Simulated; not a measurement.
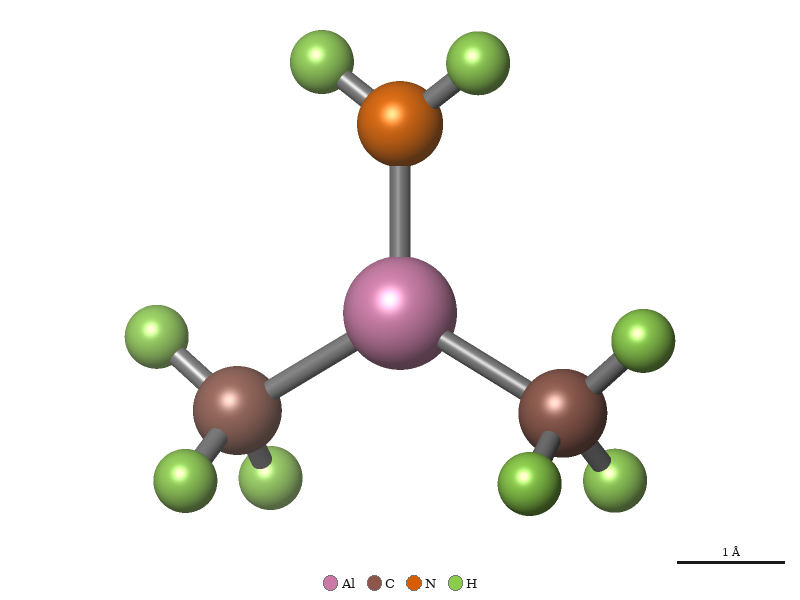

The picture shows a molecular structure as a ball-and-stick model. Every bond is drawn as one stick, whatever its order.

Computed geometry: PBE0-D4/def2-TZVP optimisation.

What does the picture show?

The molecule is C₂H₈AlN. This geometry has C2v symmetry. Coordination: 1 Al trigonal planar; 2 C tetrahedral; 1 N trigonal planar.

The parts below concern this one geometry. Atoms keep their numbers from picture to picture.

## Geometry

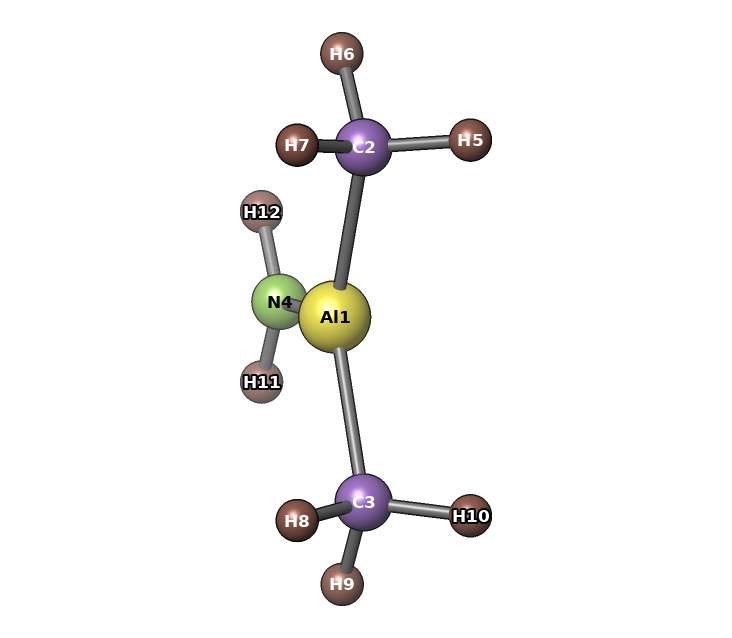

N4 lies behind Al1. The molecule seen a little off the Al1–N4 bond, Al1 in front. Depth is shown by fading: the farther an atom, the more it takes the colour of the background.

Question: What is the torsion angle C2–Al1–N4–H11? The sign is positive where the front bond must turn clockwise to cover the back bond.

Answer: 180°, antiperiplanar (anti).

## Electronic properties

Properties computed with CCSD(T)/CBS estimate, frozen core: MP2 correlation extrapolated from def2-TZVPP and def2-QZVPP, CCSD(T) minus MP2 from the smaller set.

Question: Give the T1 diagnostic at this level.

Answer: 0.010.

## Dipole moment

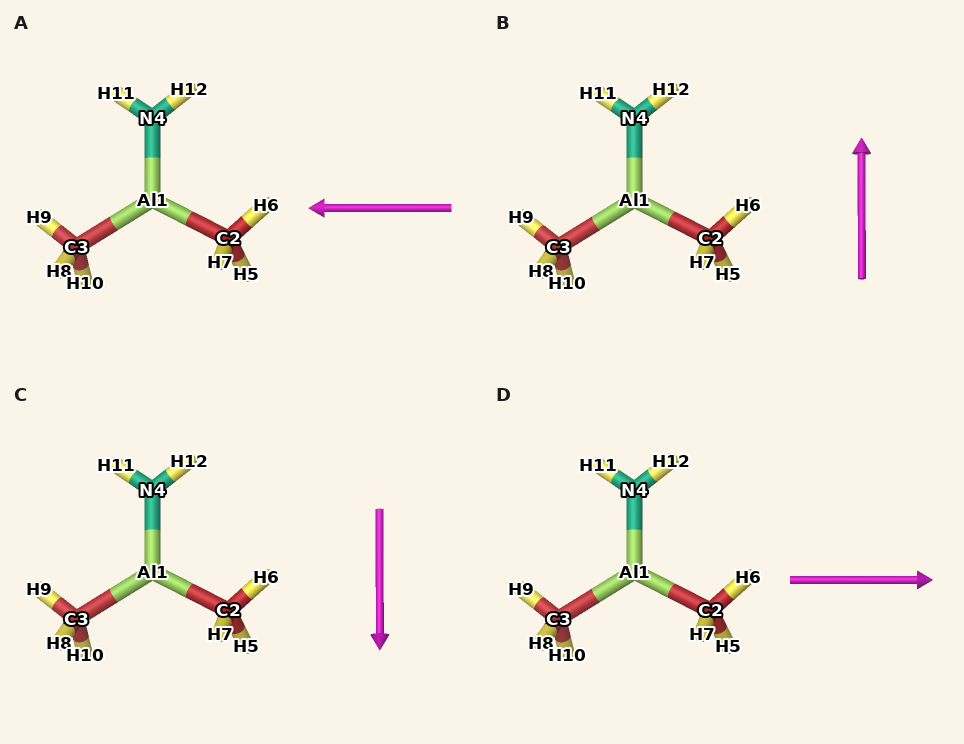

The same molecule four times, each with an arrow. Properties computed with RKS PBE0-D4/def2-TZVP.

Question: Which arrow points along the dipole moment, from the negative to the positive end?

Answer: B. The dipole moment is 0.64 D; it points from the side of H5, H7, H8, H10 to the side of H11, H12 (the outermost atoms at the two ends).

## Charges

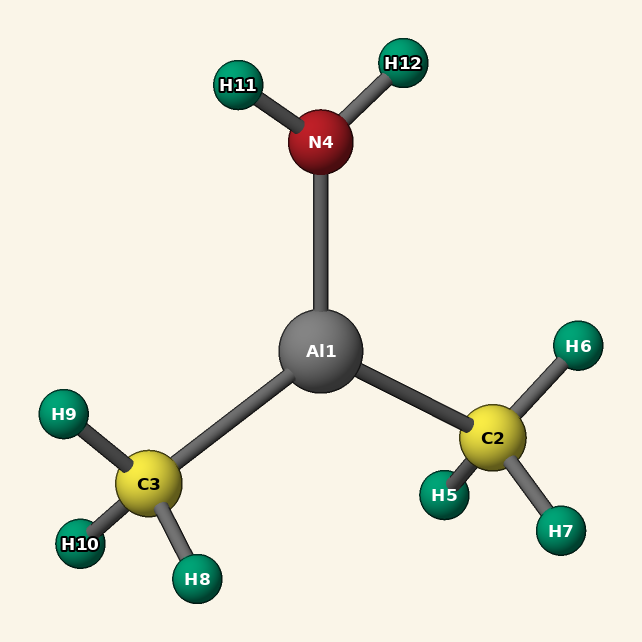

The questions are on Mulliken charges. Level of theory: RKS PBE0-D4/def2-TZVP.

Question: Which atom carries the highest charge (most positive or least negative)?

Answer: Al1 (0.62 e).

Question: And the lowest?

Answer: N4 (−0.65 e).

Give the Mulliken charges atom by atom.

| atom | value (e) |
| --- | --- |
| Al1 | 0.62 |
| C2 | −0.62 |
| C3 | −0.62 |
| N4 | −0.65 |
| H5 | 0.14 |
| H6 | 0.14 |
| H7 | 0.14 |
| H8 | 0.14 |
| H9 | 0.14 |
| H10 | 0.14 |
| H11 | 0.23 |
| H12 | 0.23 |

Mulliken values depend strongly on the basis set and can even reverse the polarity of a bond.

Run time: one of the runs behind this, the PBE0-D4/def2-TZVP relaxation (12 atoms in its input), took 86 s of wall time on 4 threads of Intel Xeon at 2.5 GHz. Command: `dft run in.yaml --threads 4 --pin off --events-out ev --progress --plain --max-ram 9574MiB`. The host was shared, so the time is rough. The program was a development build.
